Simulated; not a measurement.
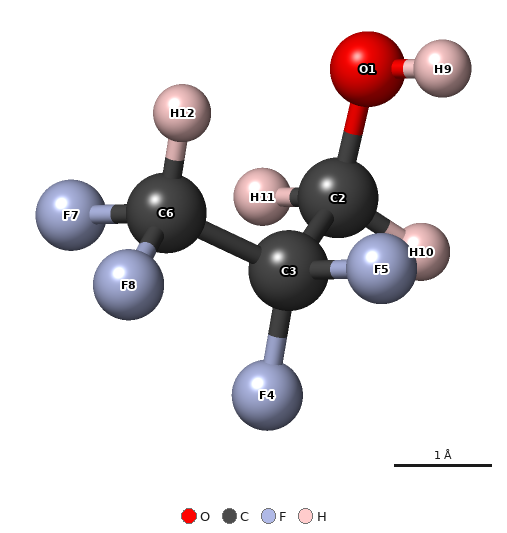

The structure as given in the input (ball-and-stick view, seen at a tilt; atoms are numbered from 1 in the order of the input).

# Single-point calculation, with input and output: C₃H₄F₄O

- system: C₃H₄F₄O (2,2,3,3-tetrafluoro-1-propanol), multiplicity 3
- method: CCSD/6-31G*, UHF

The run did not end well. The geometry is that of the parent species in another charge or spin state. The geometry comes from this level: PBE0-D4/def2-TZVP.

**The input**
```yaml
crystal:
  periodic: [false, false, false]
  atoms:
    - {symbol: O, position_ang: [0.219400, 1.742740, -0.684260]}
    - {symbol: C, position_ang: [0.950080, 0.567630, -0.464620]}
    - {symbol: C, position_ang: [0.229850, -0.361420, 0.491610]}
    - {symbol: F, position_ang: [0.994010, -1.447260, 0.725190]}
    - {symbol: F, position_ang: [0.046940, 0.280610, 1.679320]}
    - {symbol: C, position_ang: [-1.151250, -0.804240, 0.004940]}
    - {symbol: F, position_ang: [-1.008330, -1.466360, -1.163620]}
    - {symbol: F, position_ang: [-1.702680, -1.640700, 0.901800]}
    - {symbol: H, position_ang: [0.219230, 2.257150, 0.128140]}
    - {symbol: H, position_ang: [1.946670, 0.753620, -0.046450]}
    - {symbol: H, position_ang: [1.066080, 0.063840, -1.424720]}
    - {symbol: H, position_ang: [-1.810000, 0.054390, -0.147350]}
basis:
  gaussian:
    orbitals: 6-31G_st_-spherical.json
accuracy: high
magnetization:
  spin_polarized: true
  initial_magnetization: 2
scf:
  omitted_lower_state_checks: [cluster_reference, increment]
correlation:
  method: ccsd
  frozen_orbitals: {C: 1, F: 1, H: 0, O: 1}
```

Command:
```bash
dft run run.yaml --threads 1 --pin off --max-ram 3480MiB --events-out events.jsonl --progress --plain --runs-dir runs
```

**Output**
```
Functional definition: HF
  name "HF"
  exchange = exact_x
  correlation = 0
these checks for a lower state are left out or cut short: cluster_reference, increment
2883 factors; integrals over basis functions are off by at most 5.0e-9 eV
mean field evaluation 1: about -15996.7681 eV, gradient 4.0e1 eV
mean field evaluation 2: about -15996.7782 eV, gradient 4.0e1 eV
mean field evaluation 4: about -16004.1401 eV, gradient 5.3e0 eV
mean field evaluation 8: about -16006.5262 eV, gradient 2.9e0 eV
mean field evaluation 16: about -16006.9365 eV, gradient 2.9e-3 eV
mean field evaluation 32: about -15996.7683 eV, gradient 4.0e1 eV
mean field -16006.93648907 eV, -588.2440660822 hartree, gradient 1.9e-8 eV, S^2 2.008917; 1 other end points of the search recorded, 0 dependent functions left out
8 core orbitals not correlated: weight in the atoms' cores, before any rotation towards them, 1.000 or more for the frozen orbitals, at most 0.000 for the correlated occupied ones
reference -16006.93648907 eV, -588.2440660822 hartree; 26, 24 occupied and 86, 88 virtual orbitals, 2883 factors
second order -32.52046187 eV of doubles, -0.00000000 eV of singles
cycle   1  -32.63889610 eV  change   -1.2e-1 eV  update   1.4e-1
cycle   2  -33.46731663 eV  change   -8.3e-1 eV  update   4.6e-2
cycle   3  -33.70476447 eV  change   -2.4e-1 eV  update   3.6e-2
cycle   4  -33.73598502 eV  change   -3.1e-2 eV  update   2.1e-2
cycle   5  -33.74238827 eV  change   -6.4e-3 eV  update   1.4e-2
cycle   6  -33.75228466 eV  change   -9.9e-3 eV  update   5.8e-3
cycle   7  -33.75600149 eV  change   -3.7e-3 eV  update   3.0e-3
cycle   8  -33.75605018 eV  change   -4.9e-5 eV  update   1.5e-3
cycle   9  -33.75666474 eV  change   -6.1e-4 eV  update   8.0e-4
cycle  10  -33.75630810 eV  change    3.6e-4 eV  update   4.4e-4
cycle  11  -33.75612284 eV  change    1.9e-4 eV  update   2.7e-4
cycle  12  -33.75636776 eV  change   -2.4e-4 eV  update   1.6e-4
cycle  13  -33.75638121 eV  change   -1.3e-5 eV  update   1.0e-4
cycle  14  -33.75640253 eV  change   -2.1e-5 eV  update   7.0e-5
cycle  15  -33.75638225 eV  change    2.0e-5 eV  update   4.9e-5
cycle  16  -33.75635756 eV  change    2.5e-5 eV  update   3.5e-5
cycle  17  -33.75635084 eV  change    6.7e-6 eV  update   2.4e-5
cycle  18  -33.75636109 eV  change   -1.0e-5 eV  update   1.6e-5
cycle  19  -33.75636469 eV  change   -3.6e-6 eV  update   8.4e-6
cycle  20  -33.75636420 eV  change    4.8e-7 eV  update   4.5e-6
cycle  21  -33.75636297 eV  change    1.2e-6 eV  update   2.3e-6
cycle  22  -33.75636157 eV  change    1.4e-6 eV  update   1.3e-6
cycle  23  -33.75636136 eV  change    2.1e-7 eV  update   6.9e-7
cycle  24  -33.75636174 eV  change   -3.8e-7 eV  update   4.7e-7
cycle  25  -33.75636199 eV  change   -2.4e-7 eV  update   3.2e-7
cycle  26  -33.75636224 eV  change   -2.5e-7 eV  update   2.0e-7
```

**Outcome**

| quantity | value |
| --- | --- |
| outcome | stopped at the time limit |
| hardware | 1 thread of Arm Neoverse V1, 24 GiB of memory available, shared host |
| wall time | 20 min |
| peak memory | 2.8 GiB |

**What went wrong**

The run was cut off by its time limit, so the output is incomplete.
